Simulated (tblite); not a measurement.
C6H14OSi: geometry relaxation

- system: C6H14OSi
- method: GFN2-xTB geometry optimisation, gas phase (tblite 0.8.0)

It belongs to a series of runs on one base structure; here: H on C replaced by C2H5.

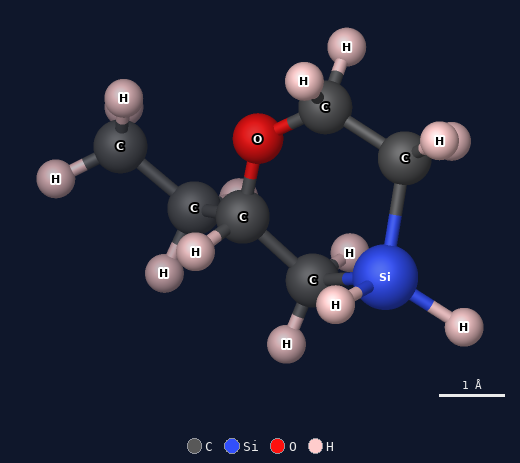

*The input geometry (ball-and-stick view, seen at a tilt).*

Bond lengths as drawn: C–C 1.48 to 1.55 Å, C–H 1.08 to 1.13 Å, C–O 1.30 to 1.31 Å, C–Si 1.86 to 1.89 Å and H–Si 1.46 Å.

## Input
```
{"job": {"kind": "relax", "xc": "GFN2-xTB", "basis": "xTB"}, "charge": 0, "multiplicity": 1}
C     -2.737700     0.232100     0.847800
C     -1.880800     0.120000    -0.369600
C     -0.475600    -0.442300    -0.048500
C      0.192600    -0.461800    -1.386500
Si     2.000400    -0.836800    -0.998100
C      2.325700     0.481200     0.277900
C      1.199400     0.637300     1.228800
O     -0.007800     0.222500     0.974500
H     -2.195200     0.275400     1.811300
H     -3.574000    -0.510400     0.865700
H     -3.258500     1.234400     0.756800
H     -1.822700     1.018300    -0.979400
H     -2.361000    -0.667500    -1.002500
H     -0.669500    -1.517300     0.213700
H      0.141100     0.592300    -1.778000
H     -0.251000    -1.201700    -2.038000
H      2.837800    -0.710300    -2.187300
H      2.077200    -2.147300    -0.365000
H      2.420000     1.454000    -0.268400
H      3.325600     0.339000     0.762300
H      1.547400     0.177300     2.197100
H      1.156200     1.731100     1.484500
```

The first line tells a small driver script what to run in tblite; the rest is the geometry in Å.

Hardware: 1 CPU thread, shared host.

Command:
```bash
OMP_NUM_THREADS=1 python <driver script> task.json out
```

## Log
```
step      E/eV     max force
  0    -699.91133    4.796
  1    -700.61556    0.956
  2    -700.71678    0.708
  3    -700.79904    0.579
  4    -700.84652    0.435
  5    -700.88045    0.386
  6    -700.89828    0.286
  7    -700.91411    0.279
  8    -700.93261    0.348
  9    -700.95451    0.393
 10    -700.97541    0.472
 11    -700.99489    0.451
 12    -701.01836    0.402
 13    -701.05174    0.424
 14    -701.09461    0.567
 15    -701.14098    0.610
 16    -701.18233    0.525
 17    -701.22410    0.406
 18    -701.25831    0.595
 19    -701.29066    0.616
 20    -701.31562    0.336
 21    -701.33752    0.239
 22    -701.35001    0.330
 23    -701.36789    0.318
 24    -701.37895    0.240
 25    -701.38977    0.217
 26    -701.39913    0.229
 27    -701.40852    0.206
 28    -701.41602    0.178
 29    -701.42099    0.136
 30    -701.42464    0.135
 31    -701.42814    0.137
 32    -701.43159    0.127
 33    -701.43461    0.113
 34    -701.43700    0.105
 35    -701.43938    0.114
 36    -701.44173    0.117
 37    -701.44417    0.129
 38    -701.44667    0.111
 39    -701.44936    0.120
 40    -701.45244    0.125
 41    -701.45614    0.142
 42    -701.46047    0.151
 43    -701.46489    0.142
 44    -701.46871    0.133
 45    -701.47183    0.113
 46    -701.47504    0.122
 47    -701.47887    0.152
 48    -701.48308    0.162
 49    -701.48695    0.183
 50    -701.48905    0.203
 51    -701.49390    0.149
 52    -701.49784    0.134
 53    -701.50199    0.131
 54    -701.50509    0.111
 55    -701.50742    0.098
 56    -701.50904    0.090
 57    -701.51056    0.083
 58    -701.51264    0.128
 59    -701.51541    0.108
 60    -701.51685    0.092
 61    -701.51779    0.056
 62    -701.51872    0.078
 63    -701.51953    0.078
 64    -701.52025    0.065
 65    -701.52091    0.057
 66    -701.52161    0.064
 67    -701.52228    0.059
 68    -701.52283    0.051
 69    -701.52325    0.043
 70    -701.52359    0.042
 71    -701.52392    0.048
 72    -701.52431    0.051
 73    -701.52476    0.050
 74    -701.52523    0.044
 75    -701.52568    0.048
 76    -701.52614    0.042
 77    -701.52664    0.051
 78    -701.52716    0.049
 79    -701.52763    0.058
 80    -701.52795    0.044
 81    -701.52813    0.030
 82    -701.52826    0.025
 83    -701.52837    0.035
 84    -701.52849    0.029
 85    -701.52859    0.016
 86    -701.52864    0.018
 87    -701.52869    0.021
 88    -701.52874    0.022
 89    -701.52879    0.015
 90    -701.52883    0.016
 91    -701.52887    0.019
 92    -701.52892    0.021
 93    -701.52900    0.024
 94    -701.52910    0.023
 95    -701.52921    0.023
 96    -701.52930    0.024
 97    -701.52941    0.022
 98    -701.52955    0.026
 99    -701.52972    0.031
100    -701.52987    0.028
101    -701.52999    0.022
102    -701.53009    0.022
103    -701.53018    0.020
104    -701.53025    0.017
105    -701.53031    0.018
106    -701.53037    0.016
107    -701.53042    0.020
108    -701.53048    0.016
109    -701.53053    0.017
110    -701.53056    0.018
111    -701.53060    0.015
112    -701.53063    0.014
113    -701.53065    0.008
```

## Trajectory as extended XYZ (Å, eV, eV/Å), 5 of the 114 frames kept, from step=0 to step=113
```
22
Properties=species:S:1:pos:R:3:forces:R:3 step=0 energy=-699.91133
C    -2.7377    0.2321    0.8478   -2.0490   1.7910   0.9020
C    -1.8808    0.1200   -0.3696   -0.4850  -1.8660  -0.7470
C    -0.4756   -0.4423   -0.0485   -2.8210  -2.2440  -2.6830
C     0.1926   -0.4618   -1.3865    1.7660   1.0570  -0.4470
Si    2.0004   -0.8368   -0.9981    0.0960  -0.5470  -0.5750
C     2.3257    0.4812    0.2779    2.0200   1.0280  -1.3060
C     1.1994    0.6373    1.2288    3.5370   1.6480   2.7890
O    -0.0078    0.2225    0.9745   -2.3930   0.9130   2.0840
H    -2.1952    0.2754    1.8113   -0.2230  -0.3340  -0.7440
H    -3.5740   -0.5104    0.8657    0.9690   0.4050   0.2190
H    -3.2585    1.2344    0.7568    0.2870  -0.9170   0.4130
H    -1.8227    1.0183   -0.9794    0.0800   0.1890   0.3350
H    -2.3610   -0.6675   -1.0025    0.3170   0.6440  -0.0040
H    -0.6695   -1.5173    0.2137    0.2690   0.0790   0.2400
H     0.1411    0.5923   -1.7780   -0.0980  -1.0750  -0.1990
H    -0.2510   -1.2017   -2.0380   -0.2600   0.3160  -0.1590
H     2.8378   -0.7103   -2.1873    0.1150  -0.0210   0.0100
H     2.0772   -2.1473   -0.3650    0.1050  -0.2430   0.0000
H     2.4200    1.4540   -0.2684    0.1340  -0.6320   0.1330
H     3.3256    0.3390    0.7623   -0.9610   0.1380  -0.0870
H     1.5474    0.1773    2.1971   -0.2080  -0.1020  -0.1570
H     1.1562    1.7311    1.4845   -0.1980  -0.2270  -0.0170
22
Properties=species:S:1:pos:R:3:forces:R:3 step=28 energy=-701.41602
C    -2.8573    0.2184    0.8726    0.0020  -0.0250  -0.0260
C    -1.9916    0.1215   -0.3883   -0.0160   0.0060  -0.0390
C    -0.5306   -0.2297   -0.0912   -0.0050  -0.0070  -0.0210
C     0.2481   -0.4969   -1.3872    0.0230  -0.0090  -0.0270
Si    2.0649   -0.8832   -0.9906    0.0260  -0.0810  -0.0260
C     2.3947    0.5248    0.2377    0.1390  -0.0240  -0.0990
C     1.2424    0.6255    1.2361    0.0650  -0.0010  -0.1230
O     0.0057    0.8666    0.6233   -0.1060   0.0250   0.0140
H    -2.2262    0.3353    1.7494   -0.0200   0.0480  -0.0100
H    -3.4670   -0.6733    0.9940    0.0790  -0.0830   0.0620
H    -3.5352    1.0666    0.8297    0.0480   0.0380  -0.0580
H    -1.9734    1.0742   -0.9177   -0.0640   0.0560   0.0360
H    -2.3990   -0.6313   -1.0636   -0.0140   0.0050  -0.0360
H    -0.4820   -1.1231    0.5540   -0.0510  -0.0840  -0.0180
H     0.2273    0.4192   -1.9800   -0.1300   0.0000  -0.0610
H    -0.2576   -1.2710   -1.9627    0.0290  -0.0260   0.0340
H     2.9376   -0.7934   -2.1705   -0.0830  -0.0040   0.0720
H     2.2183   -2.1922   -0.3391   -0.0280   0.0110  -0.0150
H     2.4559    1.4559   -0.3263   -0.0270   0.1120   0.0860
H     3.3323    0.4203    0.7743    0.0820  -0.0480   0.1100
H     1.1929   -0.2914    1.8446    0.0100  -0.0200   0.0120
H     1.3895    1.4765    1.9006    0.0400   0.1090   0.1350
22
Properties=species:S:1:pos:R:3:forces:R:3 step=56 energy=-701.50904
C    -2.8266    0.2222    0.8778    0.0130  -0.0160  -0.0540
C    -1.9960    0.2143   -0.4001    0.0430  -0.0350  -0.0080
C    -0.5508   -0.2128   -0.1275    0.0580   0.0150   0.0040
C     0.2123   -0.5576   -1.4133    0.0190  -0.0020  -0.0130
Si    2.0536   -0.8349   -1.0120   -0.0230   0.0160  -0.0370
C     2.4276    0.5093    0.2748    0.0190  -0.0310   0.0350
C     1.2347    0.6055    1.2252    0.0340   0.0190   0.0380
O     0.0235    0.8767    0.5708    0.0360   0.0350   0.0240
H    -2.2843    0.7328    1.6682   -0.0040   0.0580  -0.0130
H    -3.0383   -0.7932    1.2039    0.0050  -0.0330   0.0140
H    -3.7674    0.7353    0.7070   -0.0780   0.0130   0.0320
H    -1.9497    1.2223   -0.8172   -0.0370  -0.0220   0.0040
H    -2.4510   -0.4473   -1.1379    0.0210  -0.0290  -0.0230
H    -0.5308   -1.1036    0.5267   -0.0850   0.0280   0.0100
H     0.0956    0.2621   -2.1255   -0.0050  -0.0010   0.0540
H    -0.2475   -1.4392   -1.8610    0.0200   0.0130  -0.0070
H     2.9095   -0.6875   -2.1893   -0.0090  -0.0260  -0.0460
H     2.2498   -2.1443   -0.3694   -0.0290  -0.0170  -0.0540
H     2.5908    1.4831   -0.1889   -0.0410  -0.0450  -0.0030
H     3.3180    0.2729    0.8538    0.0500   0.0320   0.0340
H     1.1460   -0.3295    1.8033    0.0090   0.0220   0.0020
H     1.3705    1.4328    1.9298   -0.0160   0.0050   0.0070
22
Properties=species:S:1:pos:R:3:forces:R:3 step=85 energy=-701.52859
C    -2.8514    0.2299    0.8605    0.0130   0.0030  -0.0040
C    -1.9905    0.2003   -0.3961    0.0010  -0.0040  -0.0030
C    -0.5401   -0.1952   -0.1014   -0.0050   0.0030   0.0070
C     0.2141   -0.5255   -1.3958   -0.0020   0.0070   0.0110
Si    2.0520   -0.8405   -1.0279    0.0020  -0.0010   0.0030
C     2.4447    0.4737    0.2889    0.0020  -0.0030  -0.0100
C     1.2566    0.6028    1.2449    0.0060  -0.0070  -0.0070
O     0.0417    0.8892    0.5994    0.0040   0.0060  -0.0050
H    -2.4091    0.8975    1.5946    0.0080   0.0140   0.0020
H    -2.9276   -0.7641    1.2973    0.0010   0.0000  -0.0060
H    -3.8529    0.5825    0.6249    0.0030  -0.0060   0.0080
H    -1.9742    1.1923   -0.8509   -0.0060  -0.0100  -0.0010
H    -2.4078   -0.5043   -1.1178   -0.0120  -0.0030   0.0050
H    -0.5296   -1.0855    0.5527   -0.0080  -0.0090  -0.0050
H     0.1000    0.3194   -2.0766    0.0080   0.0030  -0.0080
H    -0.2619   -1.3854   -1.8668    0.0100   0.0020  -0.0080
H     2.8812   -0.6745   -2.2246   -0.0040   0.0000   0.0060
H     2.2249   -2.1872   -0.4619   -0.0020   0.0080   0.0030
H     2.6137    1.4422   -0.1830   -0.0030   0.0040   0.0020
H     3.3376    0.2368    0.8663   -0.0080  -0.0020   0.0000
H     1.1570   -0.3222    1.8354   -0.0050  -0.0030   0.0080
H     1.4112    1.4371    1.9370   -0.0030  -0.0020   0.0030
22
Properties=species:S:1:pos:R:3:forces:R:3 step=113 energy=-701.53065
C    -2.8263    0.2510    0.8741   -0.0020   0.0020   0.0010
C    -1.9988    0.1722   -0.4023   -0.0020   0.0000   0.0000
C    -0.5415   -0.2024   -0.1189    0.0020   0.0000   0.0010
C     0.2210   -0.4996   -1.4158    0.0020  -0.0020  -0.0030
Si    2.0501   -0.8379   -1.0275    0.0040   0.0050   0.0050
C     2.4340    0.4695    0.2983    0.0020   0.0010   0.0000
C     1.2396    0.5905    1.2478    0.0070  -0.0030   0.0000
O     0.0280    0.8784    0.5972    0.0050  -0.0010   0.0030
H    -2.3781    0.9671    1.5573   -0.0020   0.0030   0.0030
H    -2.8659   -0.7196    1.3646   -0.0020  -0.0020   0.0020
H    -3.8425    0.5670    0.6504    0.0010   0.0030   0.0010
H    -2.0038    1.1426   -0.9010   -0.0010   0.0010  -0.0040
H    -2.4267   -0.5682   -1.0806   -0.0040  -0.0030  -0.0030
H    -0.5196   -1.1035    0.5203    0.0000  -0.0010   0.0030
H     0.1231    0.3671   -2.0713    0.0010   0.0010  -0.0050
H    -0.2536   -1.3406   -1.9205   -0.0030  -0.0040   0.0000
H     2.8964   -0.6842   -2.2131    0.0010   0.0050   0.0030
H     2.2003   -2.1839   -0.4542   -0.0020  -0.0030  -0.0040
H     2.6043    1.4417   -0.1656    0.0000  -0.0020   0.0000
H     3.3232    0.2296    0.8801   -0.0050   0.0010   0.0000
H     1.1377   -0.3379    1.8331   -0.0010  -0.0030  -0.0010
H     1.3887    1.4204    1.9467   -0.0020   0.0010  -0.0030
```

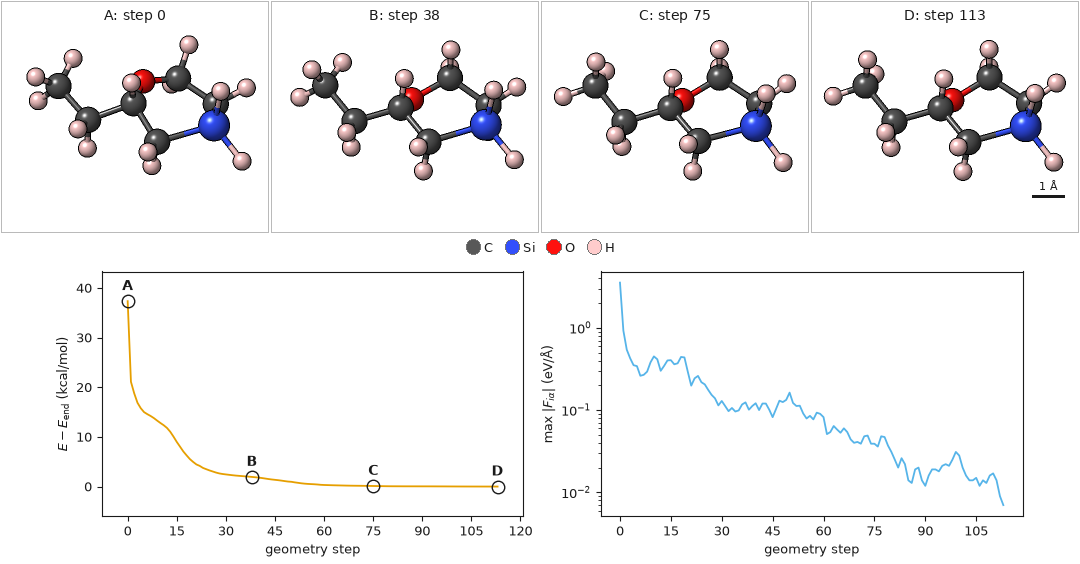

*Frames of the relaxation (ball-and-stick view, seen at a tilt) above the curves, on which the letters mark them (steps are counted from 0).*

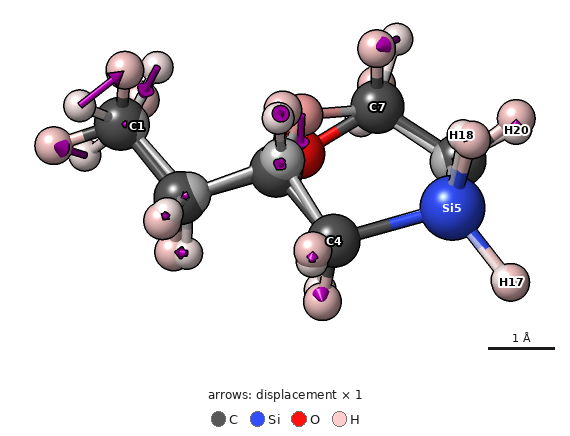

*Start (faint) and end (solid) with the displacements as pink arrows, at true length (ball-and-stick view, seen at a tilt). The two geometries are laid on each other by the best rigid fit.*

H11 moves most after the best rigid fit: 0.90 Å. By element the largest moves are H 0.90 Å, O 0.76 Å, C 0.26 Å, Si 0.06 Å. Distances before and after: C3–O8 1.307 → 1.416 Å, C7–O8 1.302 → 1.405 Å, C6–C7 1.482 → 1.531 Å, C1–H11 1.133 → 1.087 Å. Among the angles that change: C3–O8–C7 130.3° → 115.1°, C4–C3–O8 123.2° → 112.1°, C6–C7–O8 123.1° → 113.7°. Over 113 geometry steps the energy falls by 37.3 kcal/mol. Largest force component: 3.5 eV/Å at the start, 0.007 eV/Å at the end. (Atoms are counted from 1 in the order of the input.)

## Summary

```csv
quantity,value
outcome,converged
total energy,−701.5306 eV
wall time,1.5 s
peak memory,0.18 GiB
```

Hardware: one thread of Arm Neoverse N1. The machine was shared with other jobs.
